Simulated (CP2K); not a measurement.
# Silylbenzene: bond lengths and angles

Silylbenzene (C₆H₈Si), its geometry optimised with PBE in CP2K. Hydrogen atoms carry no label.

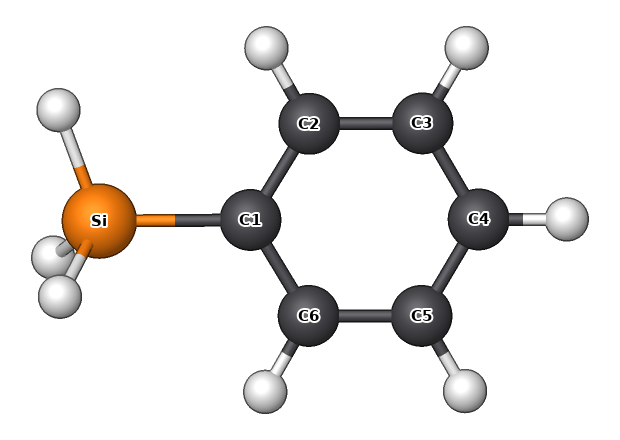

All atoms other than hydrogen lie in one plane, to within 0.01 Å. Among the bonds without hydrogen the shortest is a C–C bond with 1.397 Å, the longest a Si–C bond with 1.869 Å. The six bonds of the carbon ring measure 1.397–1.409 Å, between a single bond (about 1.54 Å) and a double bond (about 1.34 Å), as usual in a benzene ring.

| bond | length (Å) |
| --- | --- |
| Si–C1 | 1.869 |
| C1–C2 | 1.407 |
| C1–C6 | 1.409 |
| C2–C3 | 1.399 |
| C3–C4 | 1.398 |
| C4–C5 | 1.400 |
| C5–C6 | 1.397 |

| angle | degrees |
| --- | --- |
| Si–C1–C2 | 121.2 |
| Si–C1–C6 | 120.6 |
| C2–C1–C6 | 118.1 |
| C1–C2–C3 | 121.0 |
| C2–C3–C4 | 120.0 |
| C3–C4–C5 | 119.9 |
| C4–C5–C6 | 120.0 |
| C1–C6–C5 | 121.0 |

Measured cost: 2 min on 2 threads of Arm Neoverse V1, shared host (CP2K, relaxation, PBE, C6H8Si, 15 atoms, basis TZV2P-MOLOPT).
